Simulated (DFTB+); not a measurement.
## Single-point calculation of Al3N3H12

Al3N3H12, computed with GFN1-xTB, R-SCC, dispersion built in, COSMO solvent dmf (DFTB+ 25.1).

The geometry comes from this level: GFN2-xTB.

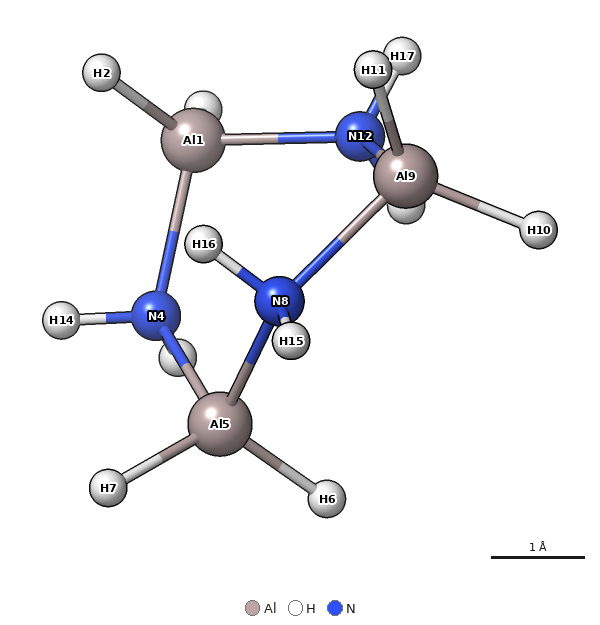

The input geometry (ball-and-stick view, seen at a tilt; atoms are numbered from 1 in the order of the input). Sticks mark near contacts. Bond lengths as drawn: Al–H 1.55 to 1.56 Å, Al–N 1.93 to 1.95 Å and H–N 1.02 to 1.03 Å.

## Input file (dftb_in.hsd)
```
Geometry = xyzFormat {
  <<< "input.xyz"
}
Hamiltonian = xTB {
  Method = "GFN1-xTB"
  Filling = Fermi {
    Temperature [K] = 300
  }
  Solvation = Cosmo {
    Solvent = fromName {
      "dmf"
    }
    RadiiScaling {
      Al = 1.1
      H = 1.1
      N = 1.1
    }
    AngularGrid = 302
    FreeEnergyShift [kcal/mol] = 0.0
    Solver = DomainDecomposition {
      MaxMoment = 10
      Accuracy = 1e-08
    }
  }
}
Options {
  WriteResultsTag = Yes
}
ParserOptions {
  ParserVersion = 14
}
```

## File input.xyz
```
18

Al     1.733450    -0.706500    -0.409310
H      2.568550     0.579830    -0.138580
H      2.379890    -2.045240    -0.868590
N      0.400260    -0.202010    -1.733070
Al    -1.303920     0.654310    -1.332440
H     -2.373900    -0.471730    -1.405750
H     -1.405750     1.956320    -2.181120
N     -0.961760     1.234380     0.480290
Al    -0.541000     0.143450     2.028970
H     -1.748520    -0.685940     2.543680
H      0.273370     1.069000     2.975860
N      0.596190    -1.130840     1.094650
H      0.173540    -1.035260    -2.283790
H      0.893550     0.415030    -2.384480
H     -1.634850     1.957680     0.741730
H     -0.060480     1.726500     0.380750
H      1.121670    -1.681820     1.775410
H     -0.110290    -1.777160     0.715790
```

Run on 1 thread of Intel Xeon (Granite Rapids), 144 GiB of memory available, shared host.

Run as:
```bash
dftb+ > output.log
```

## What the program printed
```
|  DFTB+ development version (commit: a23bfb2)

Reading input file 'dftb_in.hsd'
Parser version: 14

--------------------------------------------------------------------------------

Processed input in HSD format written to 'dftb_pin.hsd'

Starting initialization...
--------------------------------------------------------------------------------
OpenMP threads:              1
Chosen random seed:          957318027
Current stacksize:           unlimited
Mode:                        Static calculation
Self consistent charges:     Yes
SCC-tolerance:                 0.100000E-04
Max. scc iterations:                    100
Shell resolved Hubbard:      Yes
Spin polarisation:           No
Nr. of up electrons:            18.000000
Nr. of down electrons:          18.000000
Periodic boundaries:         No
Electronic solver:           Relatively robust
Mixer:                       Broyden mixer
Mixing parameter:                  0.200000
Nr. of chrg. vec. in memory:            100
Max. SCC-cycles:                        100
tblite library version:      0.3.0
-> parametrization:          GFN1-xTB
-> repulsion:                Yes
-> dispersion:               Yes
-> halogen bonding:          Yes
-> electrostatics:           Yes
   -> isotropic:             Yes
   -> anisotropic:           No
   -> third-order:           Yes
Electronic temperature:              0.950045E-03 H      0.258520E-01 eV
Initial charges:             Set automatically (system chrg:   0.000E+00)
Included shells:            Al:  s, p, d
                             H:  s, s2
                             N:  s, p
Solvation:                   conductor like screening model
Dielectric constant:           3.700000E+01
Free energy shift:             0.000000E+00 H      0.000000E+00 eV
Grid points:                   5.436000E+03 total           302 per atom
Solver:                      domain decomposition
SASA model:                  No
Solvated fields rescaled:    Yes
Extra options:
                             Mulliken analysis

--------------------------------------------------------------------------------

***  Geometry step: 0

 iSCC Total electronic   Diff electronic      SCC error
    1   -0.20103298E+02    0.00000000E+00    0.14052723E+01
    2   -0.20175861E+02   -0.20103298E+02    0.98967679E+00
    3   -0.20204499E+02   -0.72563544E-01    0.22923990E+00
    4   -0.20230646E+02   -0.28637310E-01    0.14532206E+00
    5   -0.20231913E+02   -0.26147571E-01    0.10141237E-01
    6   -0.20231912E+02   -0.12664619E-02    0.55708071E-02
    7   -0.20231927E+02    0.36104828E-06    0.28386275E-02
    8   -0.20231928E+02   -0.14112032E-04    0.19133521E-03
    9   -0.20231928E+02   -0.17590701E-05    0.19718560E-03
   10   -0.20231928E+02    0.70166202E-08    0.30060985E-04
   11   -0.20231928E+02   -0.20423560E-07    0.36130948E-04
   12   -0.20231928E+02    0.16258284E-09    0.15970971E-04
   13   -0.20231928E+02    0.37328363E-09    0.38986214E-05

Total Energy:                      -20.0954216561 H         -546.8242 eV
Extrapolated to 0K:                -20.0954216561 H         -546.8242 eV
Total Mermin free energy:          -20.0954216561 H         -546.8242 eV
Force related energy:              -20.0954216561 H         -546.8242 eV

Cavity information written to dftbp.cosmo

--------------------------------------------------------------------------------
--------------------------------------------------------------------------------
SCC                                    +       1.21 ( 98.7%)       1.22 ( 98.9%)
--------------------------------------------------------------------------------
Missing                                +       0.02 (  1.3%)       0.01 (  1.1%)
Total                                  =       1.23 (100.0%)       1.23 (100.0%)
--------------------------------------------------------------------------------
```

## File band.out
```
 KPT            1  SPIN            1  KWEIGHT    1.0000000000000000
     1    -19.8930  2.00000
     2    -19.8012  2.00000
     3    -19.7995  2.00000
     4    -14.3730  2.00000
     5    -14.2863  2.00000
     6    -14.0704  2.00000
     7    -14.0596  2.00000
     8    -14.0406  2.00000
     9    -13.7155  2.00000
    10    -12.5196  2.00000
    11    -12.4742  2.00000
    12    -12.2607  2.00000
    13    -11.8224  2.00000
    14    -11.7318  2.00000
    15    -11.4241  2.00000
    16    -11.2561  2.00000
    17    -11.0166  2.00000
    18    -10.9804  2.00000
    19     -3.9114  0.00000
    20     -3.8549  0.00000
    21     -3.6874  0.00000
    22     -3.4941  0.00000
    23     -3.0923  0.00000
    24     -2.6415  0.00000
    25     -2.5947  0.00000
    26     -2.3986  0.00000
    27     -1.7049  0.00000
    28     -1.6369  0.00000
    29     -1.5761  0.00000
    30     -1.0737  0.00000
    31     -1.0109  0.00000
    32     -0.9591  0.00000
    33     -0.6056  0.00000
    34     -0.4671  0.00000
    35     -0.4241  0.00000
    36      0.3946  0.00000
    37      0.7271  0.00000
    38      1.8599  0.00000
    39      2.2028  0.00000
    40      2.3990  0.00000
    41      3.1054  0.00000
    42      3.3203  0.00000
    43      4.2829  0.00000
    44      4.8714  0.00000
    45      5.2775  0.00000
    46      5.9418  0.00000
    47      6.5669  0.00000
    48      8.4286  0.00000
    49      8.7882  0.00000
    50     10.5137  0.00000
    51     12.0305  0.00000
    52     14.9083  0.00000
    53     17.1644  0.00000
    54     17.4974  0.00000
    55     18.7217  0.00000
    56     23.9138  0.00000
    57     25.8490  0.00000
    58     27.4542  0.00000
    59     29.5471  0.00000
    60     32.3684  0.00000
    61     33.0172  0.00000
    62     34.6443  0.00000
    63     35.3316  0.00000
```

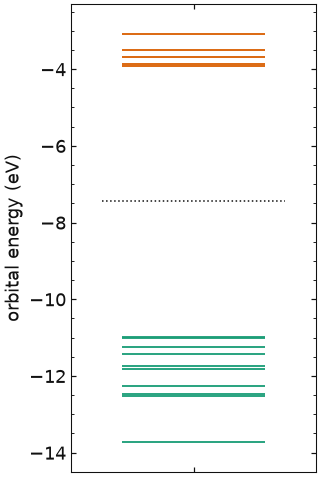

Orbital energies near the frontier; the dotted line parts filled from empty levels, and levels within 0.02 eV of each other stand side by side. Highest filled −10.98 eV, lowest empty −3.91 eV, 7.07 eV apart.

## Results in brief

| quantity | value |
| --- | --- |
| outcome | converged |
| total energy | −20.095422 hartree |
| solvation energy | −0.013659 hartree |
| basis functions | 63 |
| HOMO | −10.98 eV |
| LUMO | −3.91 eV |
| dipole moment | 2.51 D |
| wall time | 1.3 s |
| peak memory | 0.07 GiB |

## Remarks

Settings chosen away from the usual ones: angular_grid.
